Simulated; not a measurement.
# SiC/AlN/ZrB2: a contact from a semiconductor to a metal, part 3 of 6

Wanted: barrier heights, local density of states and T(E) for SiC/AlN/ZrB2. The semiconductor is SiC zinc blende(111), undoped, with its far face capped by hydrogen, and the metal is ZrB2 AlB2(0001), with AlN zinc blende(111) between them (whole bilayers). After relaxation the nearest pair at the metal is Zr–Al at 3.28 Å, at a slant. The common net has a side of 3.104 Å, which strains the semiconductor by +0.2 %, the layer between by -0.2 % and the metal by -2.4 %, against typed lattice constants near PBE's. The first steps treat the bulk crystals alone.

PBE DFT, plane waves, PAW files (the session's first sound run).

So far: Starting point; The strained electrode, 6 atoms, electrode SiC zinc blende(111); Layer spacing of the electrode, 3 atoms, electrode ZrB2 AlB2(0001).

## 4. Relaxation

System of this step: SiC/AlN/ZrB2. The cell holds 20 atoms: 3 C, 3 Si, 3 N, 3 Al, 3 Zr, 4 B and 1 H. Its edges and angles: a = 3.104 Å, b = 3.104 Å, c = 38.913 Å, α = 90.0°, β = 90.0°, γ = 120.0°. Vacuum lies along c.

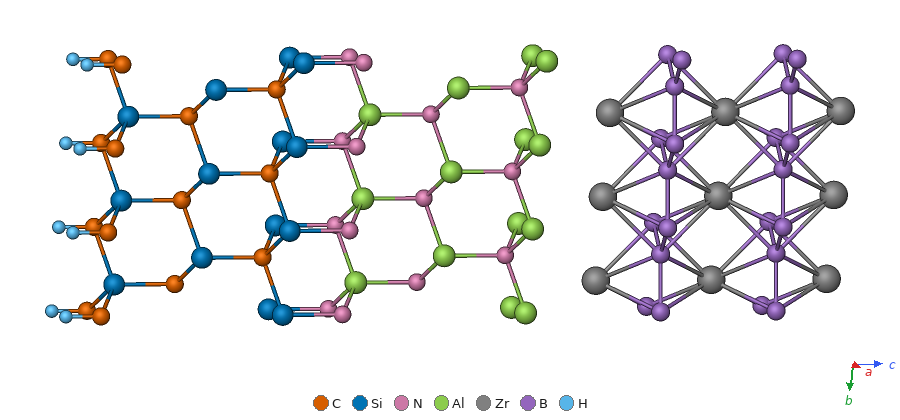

The cell of this step (carbon orange, silicon blue, nitrogen pink, aluminium green, zirconium grey, boron purple, hydrogen blue). Bonds to atoms that aren't drawn are left out. 1×3×1 cells are drawn. Some periodic images of atoms are drawn too.

The bonds at the contact set its dipole, and with it the barrier heights, so the interface is relaxed first in a short slab. The dipole correction removes the field between the unlike outer faces.

input.yaml

```yaml
crystal:
  lattice:
    - [3.104, 0.0, 0.0]
    - [-1.552, 2.6881428533, 0.0]
    - [0.0, 0.0, 38.913211785]
  atoms:
    - { symbol: C, position: [0.0, 0.0, 0.205585703] }
    - { symbol: Si, position: [0.33333333, 0.66666667, 0.2218068411] }
    - { symbol: C, position: [0.33333333, 0.66666667, 0.2704702555] }
    - { symbol: Si, position: [0.66666667, 0.33333333, 0.2866913936] }
    - { symbol: C, position: [0.66666667, 0.33333333, 0.335354808] }
    - { symbol: Si, position: [0.0, 0.0, 0.3515759461] }
    - { symbol: "N", position: [0.0, 0.0, 0.3996316042] }
    - { symbol: Al, position: [0.33333333, 0.66666667, 0.4159788557] }
    - { symbol: "N", position: [0.33333333, 0.66666667, 0.4650206103] }
    - { symbol: Al, position: [0.66666667, 0.33333333, 0.4813678618] }
    - { symbol: "N", position: [0.66666667, 0.33333333, 0.5304096164] }
    - { symbol: Al, position: [0.0, 0.0, 0.5467568679] }
    - { symbol: Zr, position: [0.33333333, 0.66666667, 0.6089045551] }
    - { symbol: B, position: [0.66666667, 0.33333333, 0.6552819906] }
    - { symbol: B, position: [0.0, 0.0, 0.6552819906] }
    - { symbol: Zr, position: [0.33333333, 0.66666667, 0.7016594261] }
    - { symbol: B, position: [0.66666667, 0.33333333, 0.7480368615] }
    - { symbol: B, position: [0.0, 0.0, 0.7480368615] }
    - { symbol: Zr, position: [0.33333333, 0.66666667, 0.794414297] }
    - { symbol: H, position: [0.0, 0.0, 0.1773176688] }
kpoints:
  mp_grid: { grid: [8, 8, 1] }
scf:
  occupations: { method: fermi_dirac, width: 0.1 }
  max_iter: 150
hamiltonian:
  xc: pbe
efield:
  axis: 3
  dipole_correction: true
relax:
  f_tol: 0.04
  max_steps: 60
output:
  forces: true
```

Run with:

```sh
$ dft run input.yaml --threads 4 --pin off --max-ram 16384MiB --backend cpu --events-out ev --progress --plain --runs-dir out
```

Numbers of over 12 decimals in the logs are rounded to 6 here.

The log of the run:

```text
[...]
Crystal: 20 atoms, lattice volume = 324.692 Å³
Basis set: ecut = 420 eV, 6299 PW (Γ), exchange–correlation on 48×48×540 points (8 copies of the dense FFT grid, shifted against one another)
Bands: 69, of which v1, the nominal top of the filled ones, is band 49 counted from 1 (48 counted from 0)
Symmetry: 6 space group operations
[...]
k-points: 10 of 64 (time reversal used)
[...]
SCF iter   1: F=—  HF=-18629.812069 eV  |F-HF|=—  |Δ(HF+E_count)|=         —  Δρ=9.25e-3  dr2=2.26e1  ethr=1.77e-3  p=-0.051 e·Å  D=-2.87e-2 V/Å  ΔV_dip=1.12 eV  dr2_dipole=1.45e1  V_vac-E_F(+/−)=5.33/4.24 eV  ⟨swp⟩=10.8  Hψ=4251  notcnv=0  defer=37
efield: sawtooth ramp at fractional position 0.9359 (placed from the atoms, in the widest stretch of the axis that holds none; the zero of the levels goes with the place), width 0.1000; the density the first Hamiltonian is built on has a dipole p = -0.051 e·Å; the dipole correction subtracts the counter field D = -2.87e-2 V/Å, which shifts the + side's vacuum level by +1.12 eV against the − side's; the planar-averaged density in the ramp window peaks in size at 4.8e-4 e/Å³
[...]
SCF iter   2: F=—  HF=-18629.336972 eV  |F-HF|=—  |Δ(HF+E_count)|=   4.75e-1  Δρ=9.09e-3  dr2=3.09e0  ethr=1.77e-3  p=-0.010 e·Å  D=-5.59e-3 V/Å  ΔV_dip=0.22 eV  dr2_dipole=2.08e0  V_vac-E_F(+/−)=4.49/4.27 eV  ⟨swp⟩=4.0  Hψ=1213  notcnv=0  defer=73
[...]
SCF iter   9: F=-18629.016006 eV  HF=-18629.016014 eV  |F-HF|=8.34e-6  |Δ(HF+E_count)|=   2.78e-6  Δρ=3.14e-5  dr2=1.23e-5  ethr=4.12e-8  p=-0.106 e·Å  D=-5.90e-2 V/Å  ΔV_dip=2.30 eV  dr2_dipole=1.03e-8  V_vac-E_F(+/−)=4.50/2.20 eV  ⟨swp⟩=3.6  Hψ=2436  notcnv=0
WARN: efield: at this solve's end the planar-averaged density reaches 1.00e-4 e/Å³ inside the ramp window [0.9102, 0.0616] (bound 1e-5 e/Å³); the window's nearer edge stands 4.50 Å from this solve's nearest atom along the axis. Its work functions, free energy, forces, stress, dipole, levels and responses can be off, and this figure does not tell by how much. The cell may have no vacuum along `efield.axis`. A short vacuum, a low `basis.ecutwfc` or `basis.ecutrho_ratio` and negative occupations (`scf.occupations.method`) can put density there. See the manual's quickstart, § The vacuum guard
SCF 1 converged in 9 iterations: F = -18629.016006 eV  dr2 = 1.23e-5
[...]
relax step   1: F+E_penalty+E_count = -18629.01600568 eV  Δ(F+E_penalty+E_count) = +0.000e0 eV  max|allowed force component| = 2.097e0 eV/Å  Δτ_max = 0.0000 Å  (9 SCF iters, dr2 threshold 4.00e-5 eV, accepted)
[...]
SCF iter   1: F=—  HF=-18629.441187 eV  |F-HF|=—  |Δ(HF+E_count)|=         —  Δρ=7.26e-3  dr2=7.30e-1  ethr=7.60e-4  p=-0.106 e·Å  D=-5.90e-2 V/Å  ΔV_dip=2.30 eV  dr2_dipole=7.59e-3  V_vac-E_F(+/−)=4.54/2.24 eV  ⟨swp⟩=1.2  Hψ=2725  notcnv=0  defer=45
efield: sawtooth ramp at fractional position 0.9359 (handed on by an earlier solve), width 0.1000; the density the first Hamiltonian is built on has a dipole p = -0.106 e·Å; the dipole correction subtracts the counter field D = -5.90e-2 V/Å, which shifts the + side's vacuum level by +2.30 eV against the − side's; the planar-averaged density in the ramp window peaks in size at 8.2e-5 e/Å³
[...]
SCF iter   2: F=—  HF=-18629.404242 eV  |F-HF|=—  |Δ(HF+E_count)|=   3.69e-2  Δρ=5.84e-3  dr2=3.63e-1  ethr=7.53e-4  p=-0.130 e·Å  D=-7.27e-2 V/Å  ΔV_dip=2.83 eV  dr2_dipole=2.80e-4  V_vac-E_F(+/−)=4.38/1.55 eV  ⟨swp⟩=5.1  Hψ=1549  notcnv=0  defer=50
[...]
SCF iter   6: F=-18629.322035 eV  HF=-18629.322025 eV  |F-HF|=9.66e-6  |Δ(HF+E_count)|=   2.34e-5  Δρ=8.19e-5  dr2=2.19e-5  ethr=1.03e-7  p=-0.111 e·Å  D=-6.18e-2 V/Å  ΔV_dip=2.40 eV  dr2_dipole=4.52e-7  V_vac-E_F(+/−)=4.45/2.05 eV  ⟨swp⟩=3.1  Hψ=2643  notcnv=0
[...]
SCF 2 converged in 6 iterations: F = -18629.322035 eV  dr2 = 2.19e-5
relax step   2: F+E_penalty+E_count = -18629.32203511 eV  Δ(F+E_penalty+E_count) = -3.060e-1 eV  max|allowed force component| = 9.528e-1 eV/Å  Δτ_max = 0.1946 Å  (6 SCF iters, dr2 threshold 1.00e-4 eV, accepted)
SCF iter   1: F=—  HF=-18629.818255 eV  |F-HF|=—  |Δ(HF+E_count)|=         —  Δρ=1.60e-2  dr2=1.24e1  ethr=3.10e-3  p=-0.111 e·Å  D=-6.18e-2 V/Å  ΔV_dip=2.40 eV  dr2_dipole=2.77e0  V_vac-E_F(+/−)=4.51/2.11 eV  ⟨swp⟩=5.2  Hψ=2382  notcnv=0  defer=43
[...]
SCF iter   8: F=-18629.444841 eV  HF=-18629.444846 eV  |F-HF|=4.96e-6  |Δ(HF+E_count)|=   2.82e-5  Δρ=3.57e-5  dr2=1.68e-5  ethr=5.85e-8  p=-0.114 e·Å  D=-6.36e-2 V/Å  ΔV_dip=2.47 eV  dr2_dipole=4.98e-6  V_vac-E_F(+/−)=4.47/2.00 eV  ⟨swp⟩=4.0  Hψ=2867  notcnv=0
[...]
SCF 3 converged in 8 iterations: F = -18629.444841 eV  dr2 = 1.68e-5
relax step   3: F+E_penalty+E_count = -18629.44484068 eV  Δ(F+E_penalty+E_count) = -1.228e-1 eV  max|allowed force component| = 7.236e-1 eV/Å  Δτ_max = 0.1947 Å  (8 SCF iters, dr2 threshold 5.67e-5 eV, accepted)
[...]
relax step   4: F+E_penalty+E_count = -18629.38606884 eV  Δ(F+E_penalty+E_count) = +5.877e-2 eV  max|allowed force component| = 1.377e0 eV/Å  Δτ_max = 0.1232 Å  (6 SCF iters, dr2 threshold 1.00e-4 eV, rejected (line search))
[...]
relax step   5: F+E_penalty+E_count = -18629.48310386 eV  Δ(F+E_penalty+E_count) = -3.826e-2 eV  max|allowed force component| = 1.906e-1 eV/Å  Δτ_max = 0.0503 Å  (9 SCF iters, accepted)
[...]
relax step   6: F+E_penalty+E_count = -18629.48450538 eV  Δ(F+E_penalty+E_count) = -1.402e-3 eV  max|allowed force component| = 4.771e-2 eV/Å  Δτ_max = 0.0082 Å  (5 SCF iters, dr2 threshold 2.52e-6 eV, accepted)
SCF iter   1: F=—  HF=-18629.484706 eV  |F-HF|=—  |Δ(HF+E_count)|=         —  Δρ=1.74e-4  dr2=5.75e-4  ethr=1.12e-5  p=-0.114 e·Å  D=-6.35e-2 V/Å  ΔV_dip=2.47 eV  dr2_dipole=1.65e-6  V_vac-E_F(+/−)=4.47/2.00 eV  ⟨swp⟩=1.6  Hψ=930  notcnv=0  defer=63
[...]
SCF iter   6: F=-18629.484590 eV  HF=-18629.484590 eV  |F-HF|=8.50e-9  |Δ(HF+E_count)|=   1.46e-8  Δρ=1.58e-6  dr2=1.06e-8  ethr=1.03e-10  p=-0.114 e·Å  D=-6.35e-2 V/Å  ΔV_dip=2.47 eV  dr2_dipole=3.79e-9  V_vac-E_F(+/−)=4.47/2.00 eV  ⟨swp⟩=5.1  Hψ=2291  notcnv=0
[...]
SCF 7 converged in 6 iterations: F = -18629.484590 eV  dr2 = 1.06e-8
relax step   7: F+E_penalty+E_count = -18629.48459038 eV  Δ(F+E_penalty+E_count) = -8.500e-5 eV  max|allowed force component| = 1.658e-2 eV/Å  Δτ_max = 0.0029 Å  (6 SCF iters, accepted)
SCF converged after 6 iterations
Free energy (F): -18629.484590 eV
[...]
Internal energy: -18629.384064 eV  (E = F + TS)
E sigma→0 (E₀):  -18629.434327 eV
Entropy (-TS):   -0.100526 eV (-5.026 meV/atom)
Fermi energy:    7.067547 eV
Dipole field:    D = -0.063527 V/Å  (p = -0.113990 e·Å, saw-weighted, corrected)
Work function:   Φ+ = 4.4722 eV (in doubt: plateau slope 1.5e-2 eV/Å)   Φ− = 2.0026 eV
Levels:          The Fermi level and band energies are counted from a zero that moves with the ramp; work functions are not
Vacuum region:   at the solve's end the planar-averaged density reaches 1.33e-4 e/Å³ inside the ramp window [0.9102, 0.0616] (bound 1e-5 e/Å³)
[...]
--- Forces (eV/Å), atoms counted from 1 ---
  atom   1  C      0.00000000    -0.00000000     0.00115492
  atom   2  Si     0.00000000     0.00000000    -0.00037405
  atom   3  C      0.00000000    -0.00000000     0.00431362
  atom   4  Si     0.00000000     0.00000000    -0.00331210
  atom   5  C      0.00000000    -0.00000000    -0.00715156
  atom   6  Si     0.00000000     0.00000000     0.00868592
  atom   7  N     -0.00000000    -0.00000000    -0.01591036
  atom   8  Al     0.00000000     0.00000000     0.00958724
  atom   9  N      0.00000000    -0.00000000     0.00052956
  atom  10  Al     0.00000000     0.00000000    -0.00067743
  atom  11  N      0.00000000    -0.00000000     0.01658787
  atom  12  Al     0.00000000     0.00000000    -0.01143368
  atom  13  Zr    -0.00000000    -0.00000000    -0.00052327
  atom  14  B      0.00000000    -0.00000000     0.00021395
  atom  15  B      0.00000000     0.00000000    -0.00190978
  atom  16  Zr     0.00000000    -0.00000000     0.00013346
  atom  17  B      0.00000000    -0.00000000    -0.00013130
  atom  18  B      0.00000000     0.00000000     0.00069077
  atom  19  Zr    -0.00000000     0.00000000    -0.00012364
  atom  20  H      0.00000000     0.00000000    -0.00019289
  max |Σ_I F_I| component: 1.57e-4 eV/Å
--- Relaxed structure (7 steps of the walk, 6 accepted, 0 SCFs on fresh bases) ---
  F+E_penalty+E_count = -18629.48459038 eV   max|allowed force component| = 1.658e-2 eV/Å
  atoms:
    - { symbol: C, position: [1.2592681593950722e-17, -1.6540518500050216e-17, 0.204242] }
    - { symbol: Si, position: [0.333333, 0.666667, 0.219478] }
    - { symbol: C, position: [0.333333, 0.666667, 0.268258] }
    - { symbol: Si, position: [0.666667, 0.333333, 0.284194] }
    - { symbol: C, position: [0.666667, 0.333333, 0.333267] }
    - { symbol: Si, position: [1.2159000754201976e-17, -1.7407880179547708e-17, 0.348613] }
    - { symbol: N, position: [1.1671567631284936e-17, -1.8382746425381788e-17, 0.394849] }
    - { symbol: Al, position: [0.333333, 0.666667, 0.412793] }
    - { symbol: N, position: [0.333333, 0.666667, 0.460427] }
    - { symbol: Al, position: [0.666667, 0.333333, 0.478459] }
    - { symbol: N, position: [0.666667, 0.333333, 0.526203] }
    - { symbol: Al, position: [1.2604081442194568e-17, -1.6517718803562524e-17, 0.545456] }
    - { symbol: Zr, position: [0.333333, 0.666667, 0.615989] }
    - { symbol: B, position: [0.666667, 0.333333, 0.660642] }
    - { symbol: B, position: [1.4403426794088287e-17, -1.2919028099775088e-17, 0.660698] }
    - { symbol: Zr, position: [0.333333, 0.666667, 0.706795] }
    - { symbol: B, position: [0.666667, 0.333333, 0.753020] }
    - { symbol: B, position: [1.4284064686470964e-17, -1.3157752315009733e-17, 0.753008] }
    - { symbol: Zr, position: [0.333333, 0.666667, 0.797379] }
    - { symbol: H, position: [1.2550277217348045e-17, -1.662532725325557e-17, 0.175816] }
```

It took 32 s on 4 threads of Arm Neoverse V2, shared host; peak memory 0.92 GiB; 2 min of CPU time.

This run has no spin polarisation although its electron count is odd.

Step by step:

```csv
step,energy less that of the first step (eV),largest force component (eV/Å)
1,0.0000,2.0972
2,-0.3060,0.9528
3,-0.4288,0.7236
4,-0.3701,1.3767
5,-0.4671,0.1906
6,-0.4685,0.0477
7,-0.4686,0.0166
```

Relaxation step 4 was tried and not accepted.

The run keeps the 6 symmetry operations that it works with, so distortions that break them were not tested.

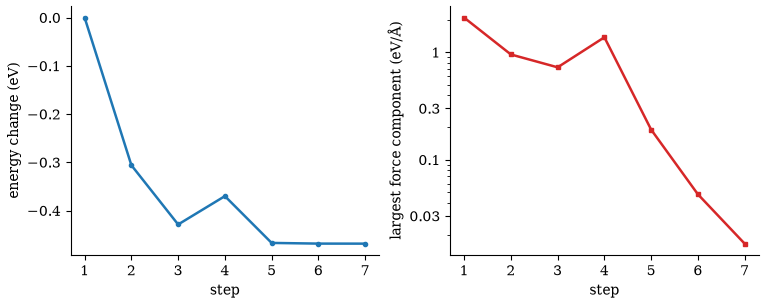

Energy and largest force along the relaxation.

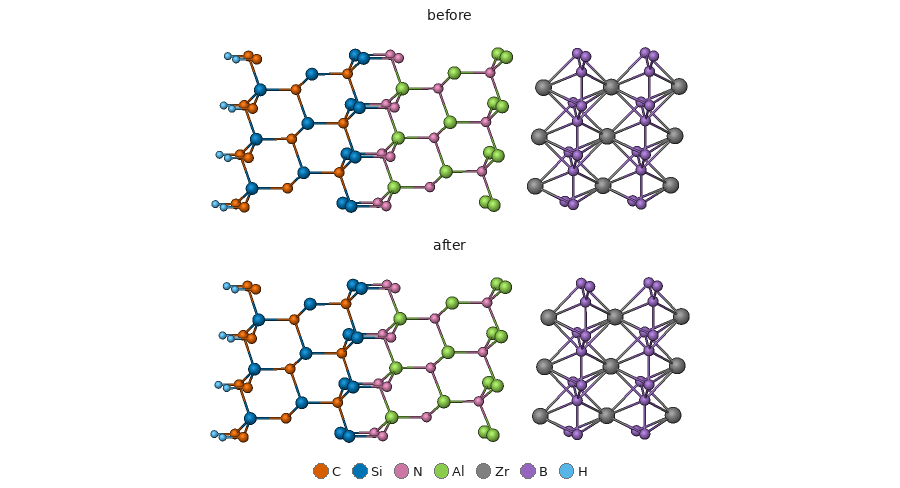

The structure before and after the relaxation, drawn at the same scale. Bonds to atoms that aren't drawn are left out.

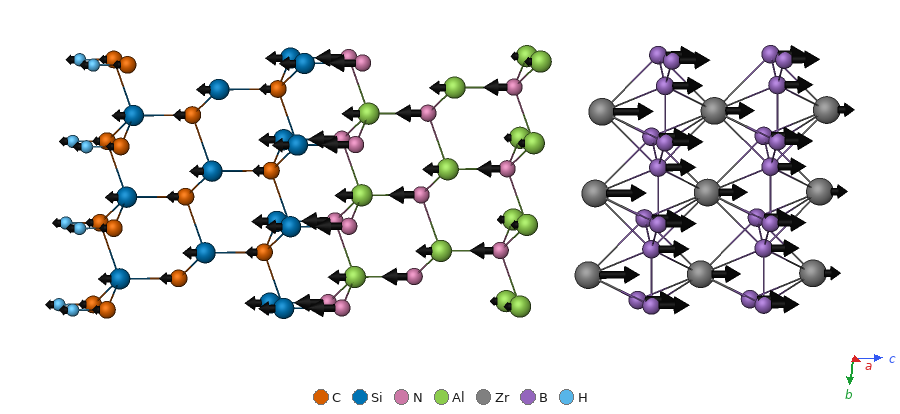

Displacements in the relaxation, exaggerated; the longest in the cell stands for 0.28 Å. Bonds to atoms that aren't drawn are left out. 1×3×1 cells are drawn. Some periodic images of atoms are drawn too.

The atoms that moved most (Å):

```csv
atom,dx,dy,dz,length
Zr13,0.000,0.000,0.276,0.276
B15,0.000,0.000,0.211,0.211
B14,0.000,0.000,0.209,0.209
Zr16,0.000,0.000,0.200,0.200
B17,0.000,0.000,0.194,0.194
B18,0.000,0.000,0.193,0.193
N7,0.000,0.000,-0.186,0.186
N9,0.000,0.000,-0.179,0.179
```

Numbers from this step:

| Quantity | Value |
| --- | --- |
| free energy | -18629.4846 eV |
| Fermi energy | 7.068 eV |

The largest force component on a free atom ends at 0.017 eV/Å. At one or more of this run's solves the program warned of density in the dipole ramp over its bound, where dipole, forces and levels can be off.

(Continued in part 4 of 6.)

[Logs are printed without paths, hosts, clocks, repeated set-up lines and the standing remarks that a program may print on its own settings, such as how far it seeks lower states.]

[Hosts, paths, dates, database ids (printed as entryN), source tags and the programs' standing remarks are cut or masked in the printed files.]
